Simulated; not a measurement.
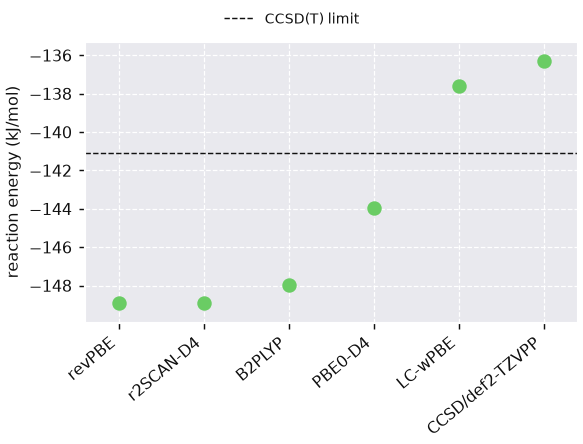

Electronic reaction energy of CH₃ClSi (C[Si]Cl) [singlet] + HCl (Cl) → SiCl₂ (Cl[Si]Cl) [singlet] + CH₄ (C) (SMILES in brackets) at several levels (functionals in def2-TZVPP unless a basis is named), isolated molecules at PBE0-D4 triple-zeta geometries, minima by their frequencies, no zero-point or thermal terms. The line is frozen-core CCSD(T) at the basis limit (MP2 extrapolated from triple and quadruple zeta, plus CCSD(T) less MP2 in a smaller set). B2PLYP holds a correlation term that converges slowly with the basis, so part of the distance to the limit is basis error. No dispersion term is added to revPBE, B2PLYP and LC-wPBE. The distance of CCSD/def2-TZVPP to the limit includes basis error.

What range do the values span, the line included?

From −148.9 kJ/mol (revPBE) to −136.3 kJ/mol (CCSD/def2-TZVPP).

Which level comes closest to the line (CCSD(T) limit), and which misses most?

Closest PBE0-D4 (−143.9 kJ/mol), against −141.1 kJ/mol; farthest revPBE (−148.9 kJ/mol).
